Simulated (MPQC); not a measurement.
# [BH2F2]− (SMILES F[BH2-]F): HF/6-31G(d) (Cartesian functions)

What is the vertical singlet–triplet gap of [BH2F2]− at HF/6-31G* (Cartesian functions)? 

Program for the calculation: MPQC 2.3.1.

1 further run of the same task is left out (set aside as unsound or not needed).

**1. The molecule**

The species is [BH2F2]− (5 atoms), meant as a singlet with charge -1. As SMILES, `F[BH2-]F`. The coordinates come from a GFN2-xTB relaxation.

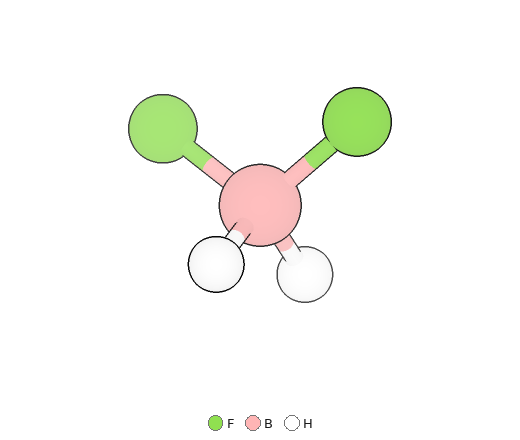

The structure, seen from a chosen angle (fluorine green, boron pink, hydrogen white).

**2. The energy at HF/6-31G(d) (Cartesian functions)**

Contents of input.in:

```
% emacs should use -*- KeyVal -*- mode
molecule<Molecule>: (
    symmetry = auto
    unit = bohr
    { atoms geometry } = {
        F  [ -2.22415096   1.18013396   0.72410526 ]
        B  [ 0.06336252   0.02696639  -0.10599474 ]
        F  [ 0.77021457  -1.79019425   1.75115251 ]
        H  [ -0.32493841  -1.05841671  -2.11450905 ]
        H  [ 1.71551227   1.64151060  -0.25475398 ]
    }
)
basis<GaussianBasisSet>: (
    name = "6-31G*"
    molecule = $:molecule
    basisdir = "."
    puream = no
)
mpqc: (
    checkpoint = no
    savestate = no
    restart = no
    do_energy = yes
    do_gradient = no
    optimize = no
    mole<CLHF>: (
        molecule = $:molecule
        basis = $:basis
        total_charge = -1
        memory = 1000000000
        print_evals = yes
        print_npa = yes
        maxiter = 60
        guess_wavefunction<CLHF>: (
            molecule = $:molecule
            total_charge = -1
            memory = 1000000000
            value_accuracy = 1e-3
            basis<GaussianBasisSet>: (
                name = "STO-2G"
                molecule = $:molecule
            )
        )
    )
)
```

The basis set 6-31G* is read from a file made from the Basis Set Exchange's data (not shown).

Launch:

```
$ mpqc -o input.out input.in
```

Output:

```text
MPQC: Massively Parallel Quantum Chemistry
[...]
      CLSCF::init: total charge = -1
[...]
      nbasis = 17
[...]
      iter     1 energy = -213.9353036466 delta = 5.25797e-01
[...]
  LUMO is    14   A =   0.539054
  total scf energy = -224.8224909325
Value of the MolecularEnergy: -224.8224909325
[...]
      symmetry = c1
[...]
```

It took 2.6 s on 1 thread of Intel Xeon at 2.50GHz (Skylake/Cascade Lake), shared host; peak memory 0.25 GiB.

**3. The triplet, same level**

Contents of run.in:

```
molecule<Molecule>: (
  symmetry = auto
  unit = bohr
  { atoms geometry } = {
    F  [ -2.22415096   1.18013396   0.72410526 ]
    B  [ 0.06336252   0.02696639  -0.10599474 ]
    F  [ 0.77021457  -1.79019425   1.75115251 ]
    H  [ -0.32493841  -1.05841671  -2.11450905 ]
    H  [ 1.71551227   1.64151060  -0.25475398 ]
  }
)
basis<GaussianBasisSet>: (
  name = "6-31G*"
  molecule = $:molecule
  basisdir = "."
  puream = no
)
mpqc: (
  checkpoint = no
  savestate = no
  restart = no
  do_energy = yes
  do_gradient = no
  optimize = no
  mole<UHF>: (
    molecule = $:molecule
    basis = $:basis
    total_charge = -1
    multiplicity = 3
    memory = 1000000000
    print_evals = yes
    print_npa = yes
    maxiter = 60
    guess_wavefunction<UHF>: (
      molecule = $:molecule
      total_charge = -1
      multiplicity = 3
      memory = 1000000000
      value_accuracy = 1e-3
      basis<GaussianBasisSet>: (
        name = "STO-2G"
        molecule = $:molecule
      )
    )
  )
)
```

The basis set 6-31G* is read from a file made from the Basis Set Exchange's data (not shown).

Launch:

```
$ mpqc run.in > run.out
```

Output:

```text
MPQC: Massively Parallel Quantum Chemistry
[...]
      USCF::init: total charge = -1
[...]
      iter     1 energy = -213.5243261015 delta = 5.38806e-01
[...]
  <S^2>      = 2.012786
  total scf energy = -224.4378691437
Value of the MolecularEnergy: -224.4378691437
[...]
      symmetry = c1
[...]
      nbasis = 49
[...]
    nalpha = 14
    nbeta = 12
[...]
```

Run time: 6.6 s. Hardware: 1 thread of Intel Xeon at 2.50GHz (Skylake/Cascade Lake), shared host; peak memory 0.25 GiB.

**4. Outcome**

At HF/6-31G* (Cartesian functions):

```
                                                      quantity          value
                                         singlet: total energy  -224.82249 Eh
                                          singlet: HOMO energy       -4.66 eV
                                          singlet: LUMO energy       14.67 eV
singlet: HOMO–LUMO gap (to an unbound level, set by the basis)       19.33 eV
                                         triplet: total energy  -224.43787 Eh
                                                 triplet: ⟨S²⟩          2.013
              vertical energy of the triplet above the singlet      10.466 eV
```

In words: At this shape the triplet lies 10.47 eV (241 kcal/mol) above the singlet. For an anion a state so high probably lies above electron detachment.
